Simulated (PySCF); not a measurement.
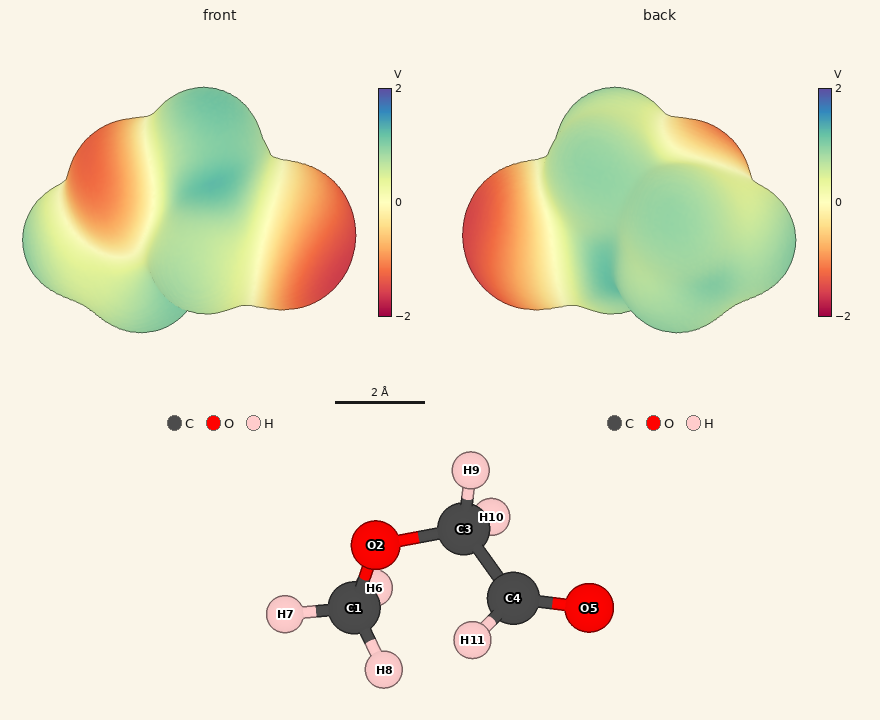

*C3H6O2. The electrostatic potential painted on the density surface at 0.002 e/bohr³, seen from the front and from behind; red is negative and blue positive. The bare structure is drawn below in the same view.*

Geometry: GFN2-xTB, NEB image 0 of 0 to 8.

Method: PBE0/pcSseg-1, SCF density, gas phase, non-relativistic in PySCF.

```yaml
atoms:
  - { symbol: C, position_ang: [-1.4848, 0.3746, 0.0571] }
  - { symbol: O, position_ang: [-0.6212, -0.1736, 1.0262] }
  - { symbol: C, position_ang: [0.7337, 0.0977, 0.7813] }
  - { symbol: C, position_ang: [1.3185, -0.7276, -0.3414] }
  - { symbol: O, position_ang: [2.3398, -0.4813, -0.9155] }
  - { symbol: H, position_ang: [-1.3918, 1.4668, 0.0225] }
  - { symbol: H, position_ang: [-2.4940, 0.1060, 0.3611] }
  - { symbol: H, position_ang: [-1.2846, -0.0277, -0.9423] }
  - { symbol: H, position_ang: [1.2709, -0.1759, 1.6974] }
  - { symbol: H, position_ang: [0.9061, 1.1678, 0.5910] }
  - { symbol: H, position_ang: [0.7128, -1.6241, -0.5785] }
```

Which sites attract a positive test charge, and which a negative one?

A positive charge is drawn to the negative regions and a negative charge to the positive ones. The most negative region (about −1.5 V, or −35 kcal/mol for a unit charge) lies over O5, the most positive (about +1.2 V, or +28 kcal/mol for a unit charge) over the π face of C4. O5 is a likely acceptor of a hydrogen bond.

What dipole moment does the calculation give?

Its dipole moment is 2.07 D.

The PBE0/pcSseg-1 NMR shielding run behind this (11 atoms in its input) needed 15 s (wall time) on one thread of Arm Neoverse N1, with a peak memory of 0.54 GiB. The host was shared, so the time is rough.
